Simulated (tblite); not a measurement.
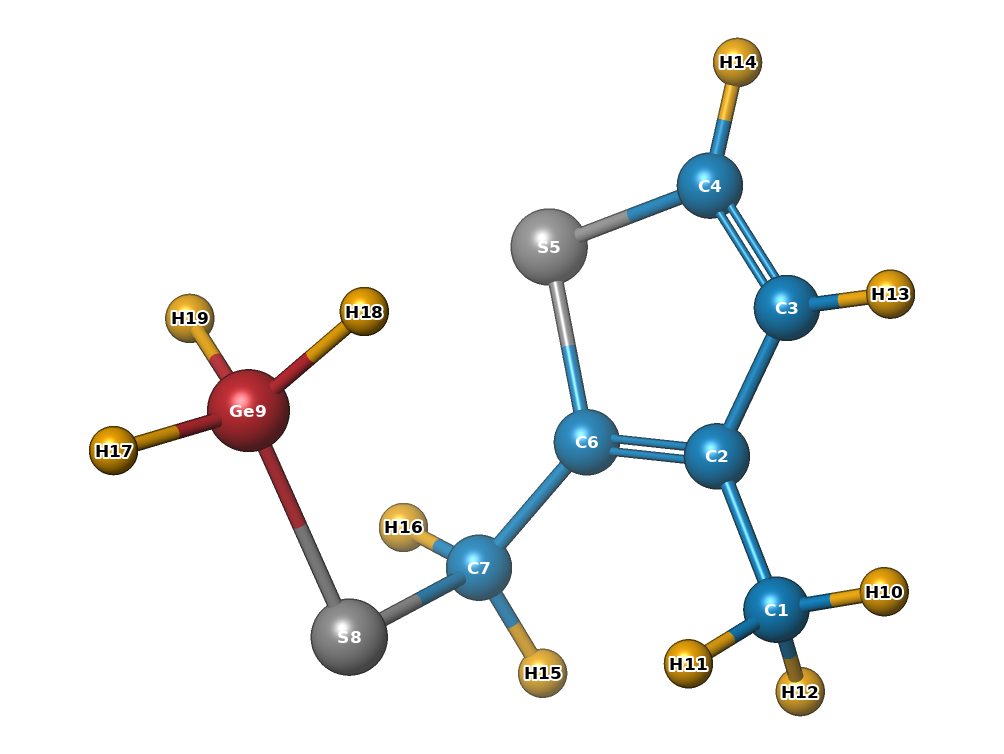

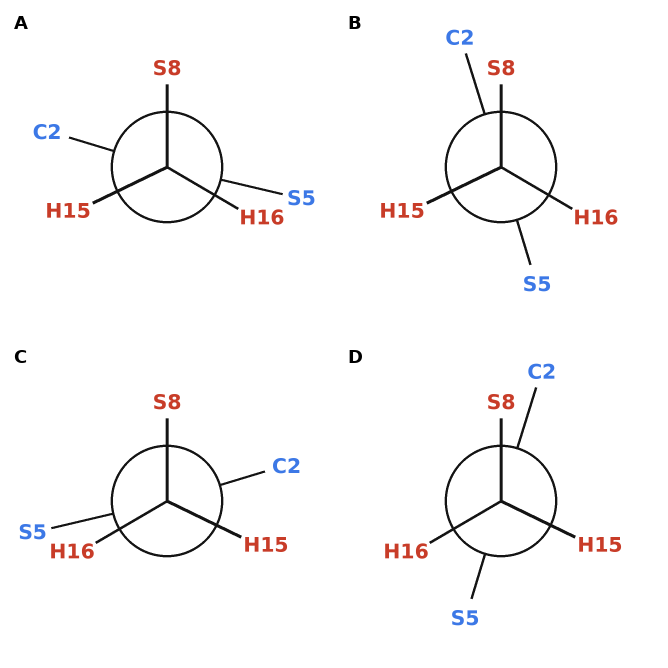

Depth is shown by fading: the farther an atom, the more it takes the colour of the background. Bonds that would overlap in a projection are set slightly apart. The computed structure is the end point of a GFN2-xTB optimisation. A GFN2-xTB frequency run at this geometry shows a minimum.

Which Newman projection shows the view along C7–C6, with C7 in front?

Answer. C. The torsion angle S8–C7–C6–S5 is −103°, anticlinal.

Timing: the GFN2-xTB harmonic vibrations run behind this (19 atoms in its input) took 1 s on one thread of Arm Neoverse V1, with a peak memory of 0.18 GiB. The host was shared, so the time is rough.
